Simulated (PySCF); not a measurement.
**Run report: C₂H₈N₂Si₂, NMR shielding calculation**

The run: NMR shielding calculation of C₂H₈N₂Si₂. Method and program: GIAO wB97X/pcSseg-1 NMR shielding, non-relativistic, gas phase (PySCF 2.14.0).

The geometry comes from this level: GFN2-xTB. Figures and captions count atoms from 1; the log counts them from 0 in places.

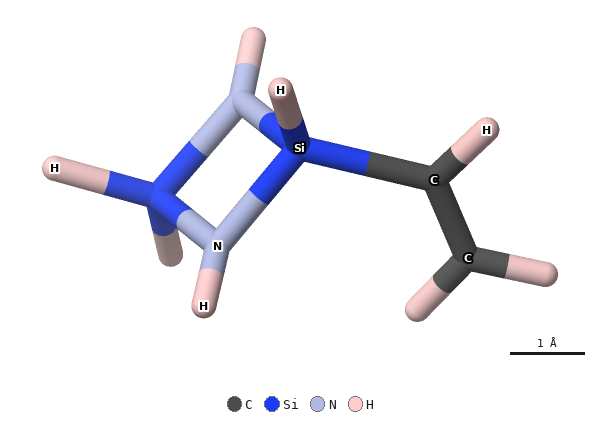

Fig. 1: The structure (stick view, seen at a tilt).

The input
```
{"job": {"kind": "nmr", "xc": "wB97X", "basis": "pcSseg-1", "pop": false}, "charge": 0, "multiplicity": 1}
C      2.382299    -0.224564    -0.249776
C      1.675244     0.874812    -0.045362
Si    -0.149161     0.891554     0.404143
N     -0.761040    -0.595637     1.075626
Si    -1.911103    -0.938169    -0.180448
N     -1.270967     0.520212    -0.877485
H      1.930362    -1.199292    -0.159839
H      3.430677    -0.208243    -0.511582
H      2.166644     1.835229    -0.140940
H     -0.514556     2.092088     1.160439
H     -0.601380    -1.033981     1.962467
H     -3.309489    -0.825435     0.226373
H     -1.617557    -2.157371    -0.930044
H     -1.450649     0.968323    -1.755736
```

The first line tells a small driver script what to run in PySCF; the rest is the geometry in Å.

Run on 1 CPU thread, shared host.

Launch command:
```bash
OMP_NUM_THREADS=1 python <driver script> task.json out
```

Log
```
coarse grid: 12504 points
cycle   1  E = -769.3452440355  dE =  8.732e-01  |g| = 5.978e-01  |ddm| = 3.428e+00
cycle   2  E = -769.3683305106  dE = -2.309e-02  |g| = 5.445e-01  |ddm| = 8.358e-01
cycle   3  E = -769.4288606060  dE = -6.053e-02  |g| = 4.508e-02  |ddm| = 4.107e-01
cycle   4  E = -769.4295087149  dE = -6.481e-04  |g| = 1.758e-02  |ddm| = 8.402e-02
cycle   5  E = -769.4295829846  dE = -7.427e-05  |g| = 2.930e-03  |ddm| = 1.985e-02
cycle   6  E = -769.4295860012  dE = -3.017e-06  |g| = 1.230e-03  |ddm| = 6.509e-03
final grid: 111232 points
cycle   7  E = -769.4695766901  dE = -7.035e-05  |g| = 6.542e-03  |ddm| = 2.563e-02
cycle   8  E = -769.4695782752  dE = -1.585e-06  |g| = 5.801e-03  |ddm| = 8.444e-03
cycle   9  E = -769.4695846570  dE = -6.382e-06  |g| = 5.117e-04  |ddm| = 3.844e-03
cycle  10  E = -769.4695847220  dE = -6.502e-08  |g| = 1.482e-04  |ddm| = 7.540e-04
cycle  11  E = -769.4695847274  dE = -5.417e-09  |g| = 2.697e-05  |ddm| = 2.335e-04
cycle  12  E = -769.4695847277  dE = -3.224e-10  |g| = 1.808e-05  |ddm| = 5.617e-05
```

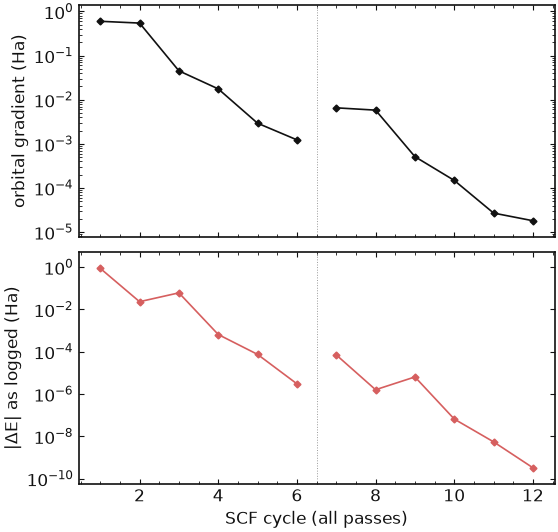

Fig. 2: Convergence of the self-consistent field: orbital gradient and size of the energy change against the SCF cycle. The dotted line marks the change from a coarse to the final integration grid. The first 6 cycles use a coarse grid, the final grid takes over at cycle 7, and the field converges after 12 cycles in all.

```
converged SCF energy = -769.4695847277

GIAO shielding tensors (ppm)
atom      isotropic    diamagn.    paramagn.     s11        s22        s33       span
  0 C       44.758     254.382    -209.624    -87.187     45.598    175.863    263.049
  1 C       44.845     263.528    -218.683    -75.726     37.563    172.698    248.424
  2 Si     370.144     880.623    -510.480    353.134    365.513    391.784     38.651
  3 N      256.796     324.793     -67.997    206.189    262.812    301.386     95.197
  4 Si     375.593     880.362    -504.769    356.328    360.887    409.565     53.237
  5 N      248.537     324.826     -76.290    205.554    252.372    287.684     82.130
  6 H       25.196      33.488      -8.293     21.695     24.072     29.820      8.125
  7 H       25.180      28.715      -3.535     22.406     24.770     28.364      5.958
  8 H       25.459      30.582      -5.123     23.474     25.670     27.234      3.761
  9 H       26.133      29.312      -3.179     22.563     23.917     31.921      9.358
 10 H       32.282      33.244      -0.962     24.912     26.403     45.532     20.620
 11 H       26.252      28.916      -2.664     23.103     23.653     31.998      8.895
 12 H       26.231      30.233      -4.003     22.918     23.766     32.008      9.089
 13 H       32.003      32.863      -0.860     24.759     26.454     44.796     20.037
```

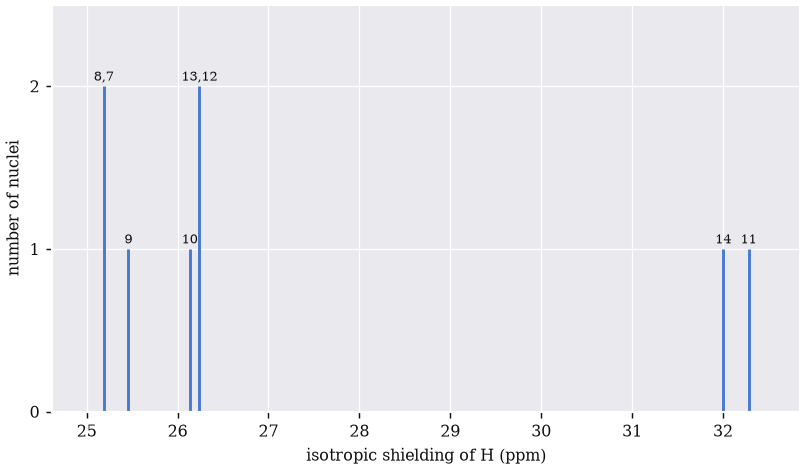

Fig. 3: Isotropic shieldings of the hydrogen nuclei in this fixed geometry, labelled by atom number; shielding grows to the right, so chemical shift grows to the left. The least shielded is H8 (25.2 ppm), the most shielded H11 (32.3 ppm).

Summary

```csv
quantity,value
outcome,converged
total energy,−769.469585 hartree
HOMO,−9.19 eV
LUMO,1.42 eV
dipole moment,0.56 D
"isotropic shielding, C",44.8 to 44.8 ppm
"isotropic shielding, Si",370.1 to 375.6 ppm
"isotropic shielding, N",248.5 to 256.8 ppm
"isotropic shielding, H",25.2 to 32.3 ppm
wall time,15 s
peak memory,0.78 GiB
```

Notes

Settings chosen away from the usual ones: wB97X/pcSseg-1.

Hardware used: one thread of Arm Neoverse V2. The machine was shared with other jobs.
